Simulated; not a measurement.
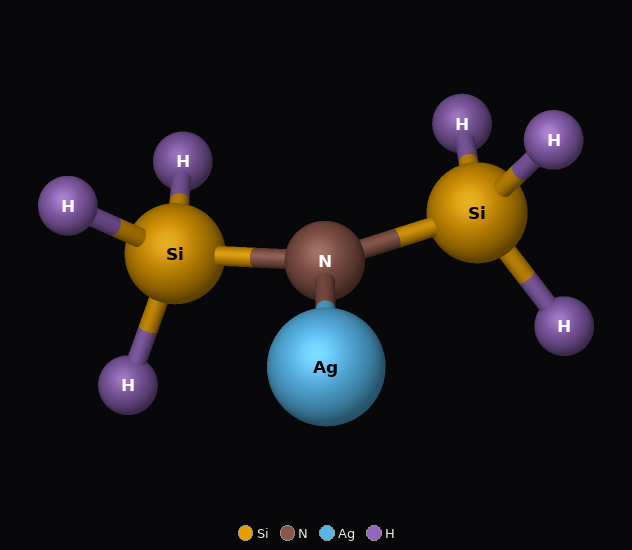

The picture shows the input geometry.

The calculation was set up as follows.

```yaml
crystal:
  periodic: [false, false, false]
  atoms:
    - {symbol: Si, position_ang: [-0.148301, 1.297400, -0.827115]}
    - {symbol: N, position_ang: [-0.462439, -0.219649, -0.116834]}
    - {symbol: Si, position_ang: [0.560346, -1.175950, 0.854770]}
    - {symbol: Ag, position_ang: [-2.417735, -0.843943, -0.211056]}
    - {symbol: H, position_ang: [-0.649068, 1.360070, -2.233585]}
    - {symbol: H, position_ang: [-0.805052, 2.439766, -0.119078]}
    - {symbol: H, position_ang: [1.320338, 1.564955, -0.840861]}
    - {symbol: H, position_ang: [0.490715, -2.618723, 0.472123]}
    - {symbol: H, position_ang: [1.975636, -0.722234, 0.714152]}
    - {symbol: H, position_ang: [0.218759, -1.132893, 2.310486]}
basis:
  gaussian: {orbitals: def2-SVP}
hamiltonian: {xc: {name: r2SCAN}, dispersion: d3bj}
md: {timestep: 1 fs, n_steps: 50, ensemble: nvt_nose_hoover, temperature: 300, initial_velocities: maxwell_boltzmann, seed: 572}
```

It was started with:

```sh
dft run in.yaml --threads 4 --pin off --events-out ev --progress --plain --max-ram 10444MiB
```

Result (its end):

```
mean field -21334.72361678 eV, -784.0366317216 hartree, gradient 1.5e-5 eV, S^2 0.000000; 1 other end points of the search recorded, 0 dependent functions left out
the calculation of the forces begins
reference -21334.72363385 eV, -784.0366323489 hartree; 30, 30 occupied and 81, 81 virtual orbitals, 1194 factors
md step    50: t =    50.00 fs  T =   132.1 K  F+E_penalty+E_count = -21334.80181471 eV  E_kin = 0.136625 eV  conserved = -21334.68333247 eV  (28 SCF iters)
Total energy: -21334.80183178 eV, -784.0395060700 hartree
Atom 0 at    -0.112169     1.309243    -0.797284 Å, force    -0.952912     0.371258    -1.768509 eV/Å
Atom 1 at    -0.469946    -0.213568    -0.109622 Å, force     0.071953    -0.646584     0.406098 eV/Å
Atom 2 at     0.608349    -1.140907     0.890063 Å, force    -0.223560    -1.066501    -0.230204 eV/Å
Atom 3 at    -2.439440    -0.857430    -0.229071 Å, force     0.344336     0.133576     0.056737 eV/Å
Atom 4 at    -1.321980     1.661268    -1.798810 Å, force     1.141835    -0.197868     0.814756 eV/Å
Atom 5 at    -0.036051     2.444688     0.143707 Å, force     0.080577     0.329408     0.307538 eV/Å
Atom 6 at     1.182803     1.294961    -1.614648 Å, force    -0.389263     0.008617     0.308841 eV/Å
Atom 7 at     0.181052    -2.663442     0.819095 Å, force     0.418642     1.096772     0.060404 eV/Å
Atom 8 at     2.061909    -1.005871     0.409113 Å, force    -0.559870    -0.032635     0.195736 eV/Å
Atom 9 at     0.566460    -0.788210     2.357851 Å, force     0.068263     0.003958    -0.151398 eV/Å
Dipole moment:    -0.918846    -0.326467    -0.031921 e Å
```

The run converged.

Run time: the run behind this (10 atoms in its input) needed 58 s on 4 threads of Intel Xeon 6975P-C. The host was shared with other jobs. The program was a development build.
